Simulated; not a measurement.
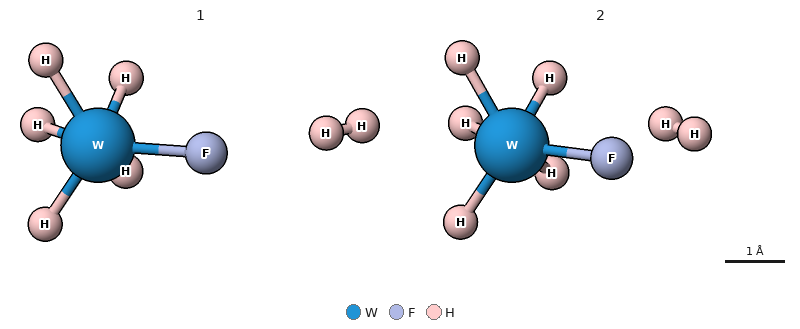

Two geometries of WH₇F, drawn at one scale. One is the start of a relaxation, the other its converged end. Style: ball-and-stick. Shown at a tilt.

Theory: RKS PBE-D4/def2-SVP. Set-up: no spin polarisation; force threshold 0.03 eV/Å; at most 50 steps.

Question: Which of the two is the end point?

Answer: Structure 1 is the relaxed one. The run was meant to prepare an end point of a later path (reaction) calculation, from a guessed geometry; whether the relaxed structure still is that end point isn't judged here. The largest move after the best rigid fit is that of an H atom, 1.64 Å. By element the largest moves are H 1.64 Å, F 0.33 Å, W 0.23 Å. Among the contacts that change: H–W 2.934 → 4.662 Å, H–H 0.720 → 0.770 Å, F–W 1.872 → 1.900 Å, H–W 1.699 → 1.695 Å. Bond angles that change, for instance: F–W–H 88.8° → 86.0°. Over 25 accepted moves (30 points after the start) the energy falls by 0.301 eV. Largest force component: 1.8 eV/Å at the start, 0.026 eV/Å at the end. The line search rejected the trial steps at points 10, 13, 15, 19, 27 of the run, counted from 0. The forces were under the threshold at step 17 (counted from 0), but the run went on from there.

Run time: the PBE-D4/def2-SVP relaxation behind this (9 atoms in its input) took 89 s of wall time on one thread of Arm Neoverse V1, with a peak memory of 0.14 GiB. Command: `dft run input.yaml --threads 1 --pin off --max-ram 2048MiB --backend cpu --events-out ev --progress --plain --runs-dir out`. The host was shared, so the time is rough. The program was a development build.
